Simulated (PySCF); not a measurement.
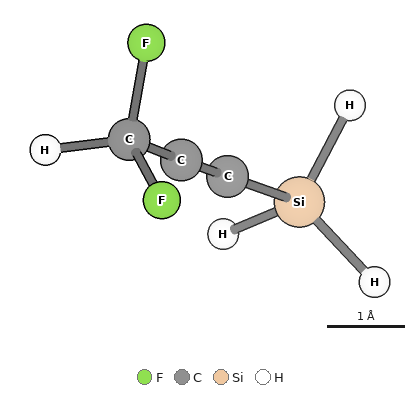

*The input geometry (ball-and-stick view, seen at a tilt).*

## C3H4F2Si: geometry relaxation

The run: geometry relaxation of C3H4F2Si, SMILES FC(F)C#C[SiH3]. Method and program: PBE0-D3(BJ)/def2-SVP geometry optimisation, gas phase (PySCF 2.14.0).

### Input
```
{"job": {"xc": "PBE0", "basis": "def2-SVP", "d3": "d3bj", "grid": 1, "shake": 0.01, "kind": "geom"}, "charge": 0, "multiplicity": 1}
F      2.845340     0.787710    -0.144560
C      2.145290    -0.368740    -0.071080
F      2.662980    -1.039160     0.976850
C      0.756300    -0.144110     0.105480
C     -0.453210     0.044480     0.278840
Si    -2.265480     0.360350     0.558010
H      2.384840    -0.943880    -0.983210
H     -2.952080    -0.230160    -0.581720
H     -2.447640     1.809940     0.640190
H     -2.625900    -0.297370     1.828900
```

The first line tells a small driver script what to run in PySCF; the rest is the geometry in Å.

Run on 1 CPU thread, shared host.

Launched with:
```bash
OMP_NUM_THREADS=1 python <driver script> task.json out
```

### Output
```
step   0  E = -605.04297785  max force = 0.070129
step   1  E = -605.04409750  max force = 0.013898
step   2  E = -605.04523142  max force = 0.010970
step   3  E = -605.04689195  max force = 0.007213
step   4  E = -605.04717030  max force = 0.004189
step   5  E = -605.04721571  max force = 0.000703
step   6  E = -605.04722538  max force = 0.000401
optimisation converged
```

### Trajectory as extended XYZ (Å, eV, eV/Å), 7 frames, from step=0 to step=6
```
10
Properties=species:S:1:pos:R:3:forces:R:3 step=0 energy=-16464.05803
F     2.8453    0.7877   -0.1446   -0.2072   0.2951  -0.1745
C     2.1453   -0.3687   -0.0711    2.1299  -0.2028  -0.2371
F     2.6630   -1.0392    0.9768   -0.0595  -0.3860   0.2945
C     0.7563   -0.1441    0.1055   -3.6062   0.6766   0.5391
C    -0.4532    0.0445    0.2788    1.6562  -0.2170  -0.2487
Si   -2.2655    0.3604    0.5580    1.1446  -0.2829   0.1549
H     2.3848   -0.9439   -0.9832   -0.1929  -0.0604  -0.0816
H    -2.9521   -0.2302   -0.5817   -0.4928  -0.2040  -0.4544
H    -2.4476    1.8099    0.6402   -0.1832   0.4824   0.0064
H    -2.6259   -0.2974    1.8289   -0.1889  -0.1009   0.2014
10
Properties=species:S:1:pos:R:3:forces:R:3 step=1 energy=-16464.08850
F     2.8459    0.7479    0.0420    0.1364  -0.0921   0.0685
C     2.1896   -0.4252    0.1390   -0.4520   0.0763   0.1993
F     2.6727   -1.1127    1.1916    0.1034   0.0663  -0.0306
C     0.7447   -0.1695    0.2952    0.3436   0.1067  -0.7147
C    -0.4283    0.1067    0.1117   -0.2433  -0.1821   0.6639
Si   -2.2329    0.4016    0.3512    0.0990   0.0478  -0.1421
H     2.3725   -1.0065   -0.7812    0.0612  -0.0325  -0.0029
H    -2.9889   -0.1759   -0.7932   -0.0306  -0.0155  -0.0279
H    -2.4747    1.8685    0.4281   -0.0252   0.0265  -0.0006
H    -2.6491   -0.2552    1.6231    0.0074  -0.0014  -0.0129
10
Properties=species:S:1:pos:R:3:forces:R:3 step=2 energy=-16464.11935
F     2.8762    0.7352    0.0478   -0.0286   0.0495  -0.0193
C     2.1888   -0.4204    0.1334   -0.0530  -0.0323   0.1153
F     2.6656   -1.1055    1.1899   -0.0230  -0.0572   0.0803
C     0.7475   -0.1586    0.2725    0.0673   0.1936  -0.5641
C    -0.4354    0.1046    0.1320    0.0539  -0.1901   0.5430
Si   -2.2387    0.4014    0.3542    0.0105   0.0434  -0.1281
H     2.3879   -1.0096   -0.7794   -0.0239  -0.0015  -0.0199
H    -2.9893   -0.1809   -0.7944    0.0021   0.0005  -0.0027
H    -2.4890    1.8687    0.4284   -0.0008  -0.0030  -0.0057
H    -2.6620   -0.2552    1.6230   -0.0046  -0.0029   0.0011
10
Properties=species:S:1:pos:R:3:forces:R:3 step=3 energy=-16464.16454
F     2.9091    0.7272    0.0494   -0.0856   0.0791  -0.0513
C     2.1892   -0.4105    0.1189    0.3709  -0.1600  -0.0193
F     2.6215   -1.0968    1.1977   -0.0802  -0.0510   0.0169
C     0.7604   -0.1301    0.2155   -0.2733   0.1659  -0.0914
C    -0.4364    0.0919    0.2018    0.1365  -0.0528   0.1323
Si   -2.2394    0.3964    0.3639   -0.1131   0.0045  -0.0405
H     2.4066   -1.0125   -0.7839   -0.0024   0.0212   0.0341
H    -2.9592   -0.1961   -0.8024    0.0422   0.0200   0.0219
H    -2.4987    1.8643    0.4246    0.0306  -0.0290  -0.0130
H    -2.7014   -0.2542    1.6219   -0.0256   0.0022   0.0101
10
Properties=species:S:1:pos:R:3:forces:R:3 step=4 energy=-16464.17211
F     2.9112    0.7315    0.0464   -0.0428   0.0221  -0.0151
C     2.1935   -0.4084    0.1132    0.2154  -0.0828  -0.0086
F     2.6074   -1.0953    1.1994   -0.0440   0.0078  -0.0142
C     0.7623   -0.1205    0.2008   -0.1115   0.0415   0.0136
C    -0.4360    0.0847    0.2354    0.0228   0.0024   0.0158
Si   -2.2425    0.3921    0.3689   -0.0495  -0.0128   0.0077
H     2.4222   -1.0132   -0.7839   -0.0150   0.0144   0.0134
H    -2.9368   -0.2016   -0.8099    0.0203   0.0061   0.0003
H    -2.4928    1.8606    0.4177    0.0153  -0.0045  -0.0089
H    -2.7370   -0.2501    1.6198   -0.0111   0.0059  -0.0040
10
Properties=species:S:1:pos:R:3:forces:R:3 step=5 energy=-16464.17335
F     2.9070    0.7360    0.0453   -0.0038  -0.0040  -0.0068
C     2.1970   -0.4085    0.1134    0.0351  -0.0029   0.0184
F     2.6094   -1.0933    1.2005   -0.0062   0.0101  -0.0153
C     0.7623   -0.1210    0.2046   -0.0361  -0.0085   0.0147
C    -0.4365    0.0800    0.2508    0.0151   0.0033  -0.0007
Si   -2.2448    0.3897    0.3692   -0.0020  -0.0049   0.0047
H     2.4257   -1.0124   -0.7833   -0.0037   0.0022  -0.0003
H    -2.9226   -0.2038   -0.8183    0.0033   0.0007  -0.0055
H    -2.4863    1.8595    0.4103    0.0015   0.0017  -0.0055
H    -2.7596   -0.2465    1.6149   -0.0032   0.0024  -0.0036
10
Properties=species:S:1:pos:R:3:forces:R:3 step=6 energy=-16464.17361
F     2.9042    0.7382    0.0453    0.0036  -0.0055   0.0014
C     2.1981   -0.4083    0.1168   -0.0206   0.0113   0.0052
F     2.6153   -1.0922    1.2020    0.0035   0.0087  -0.0037
C     0.7618   -0.1237    0.2123    0.0185  -0.0166   0.0095
C    -0.4369    0.0770    0.2582   -0.0075   0.0036   0.0022
Si   -2.2456    0.3889    0.3667    0.0076  -0.0002  -0.0021
H     2.4244   -1.0112   -0.7810   -0.0007  -0.0032  -0.0024
H    -2.9149   -0.2044   -0.8256   -0.0014   0.0000  -0.0041
H    -2.4833    1.8595    0.4036   -0.0022   0.0014  -0.0038
H    -2.7715   -0.2440    1.6092   -0.0007   0.0005  -0.0021
```

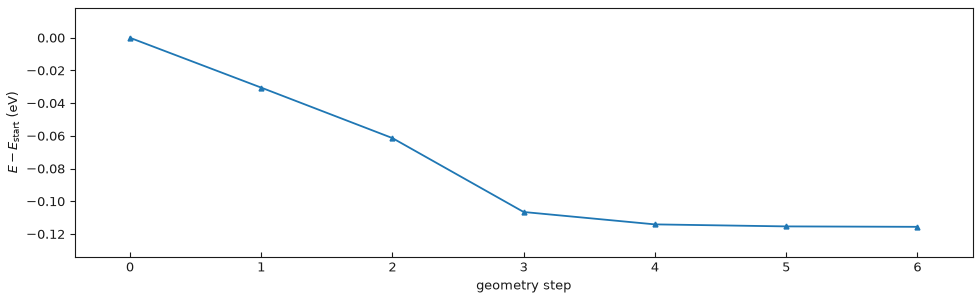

*Progress of the relaxation, step by step (steps are counted from 0).*

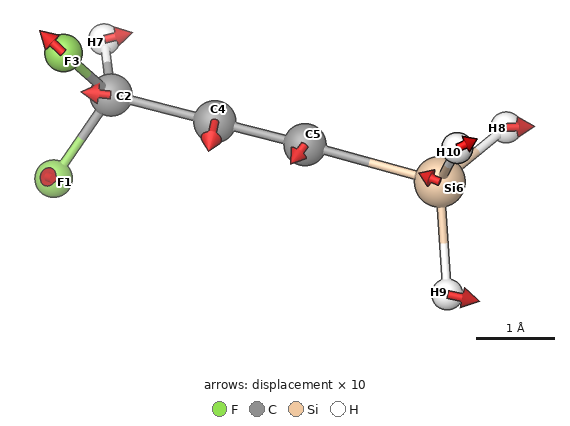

*The starting structure with the displacements as red arrows, magnified 10 times (ball-and-stick view, seen at a tilt). The two geometries are laid on each other by the best rigid fit.*

C4 moves most after the best rigid fit: 0.056 Å. Largest moves by element: C 0.056 Å, F 0.044 Å, H 0.044 Å, Si 0.032 Å. Among the contacts that change: C2–C4 1.418 → 1.467 Å, Si6–H8 1.456 → 1.491 Å, C5–Si6 1.861 → 1.839 Å, C4–C5 1.236 → 1.216 Å. Among the angles that change: C5–Si6–H8 105.8° → 109.1°, H8–Si6–H9 112.8° → 109.9°, F1–C2–F3 105.6° → 108.2°. The energy falls by 0.116 eV in 6 geometry steps. Largest force component: 3.6 eV/Å at the start, 0.021 eV/Å at the end. (Atoms are counted from 1 in the order of the input.)

### Results in brief

- outcome: converged
- total energy: −605.047225 hartree
- dipole moment: 1.93 D
- point group: C1
- wall time: 29 s
- peak memory: 0.43 GiB

Hardware: one thread of Arm Neoverse V1. The machine was shared with other jobs.
